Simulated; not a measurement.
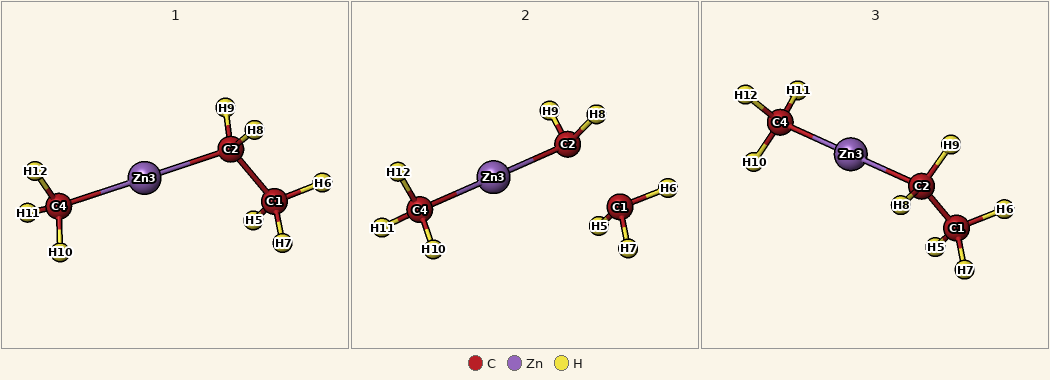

C₃H₈Zn, SMILES C[CH2][Zn][CH3]. The first coordinate is: bond length C1–C2; the second: dihedral H5–C1–C2–Zn3. Nothing is relaxed (all other coordinates rigid). The scan uses an 11 × 11 grid. Points are written as (first, second). All energies are given in kJ/mol relative to the relaxed molecule at the same level. The reference is spin-restricted, which grows unreliable where a bond is stretched far. Computed with RKS PBE0-D4/def2-SVP.

The numbered pictures are structures from this grid.

**Rank them by energy, lowest first.**

1, at (1.565 Å, 60°): 1.8 kJ/mol; 2, at (1.877 Å, 78°): 99 kJ/mol; 3, at (1.253 Å, −12°): 207 kJ/mol.

The map, with the structures marked:

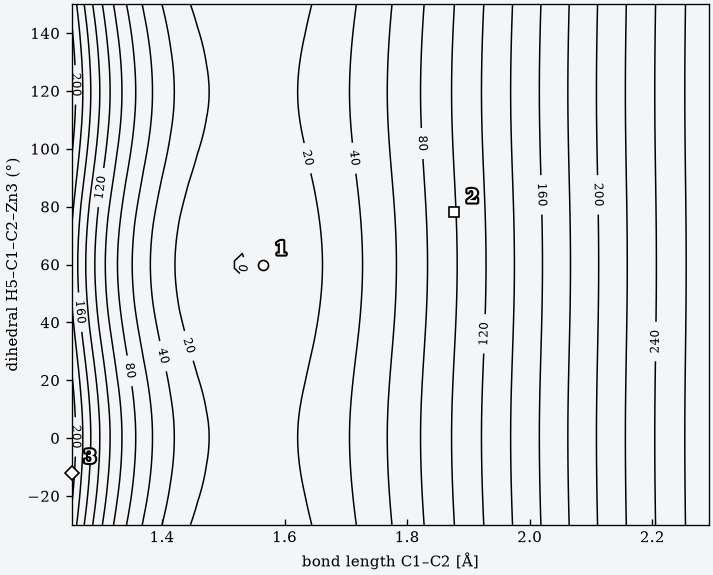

The picture shows contour lines labelled in kJ/mol. Between grid points the surface is interpolated.

The run behind this (12 atoms in its input) took 14 min (wall time) on one thread of Arm Neoverse V1. Launch command: `dft run input.yaml --threads 1 --pin off --max-ram 2560MiB --backend cpu --events-out ev --progress --plain --runs-dir out`. The host was shared, and the program was a development build.
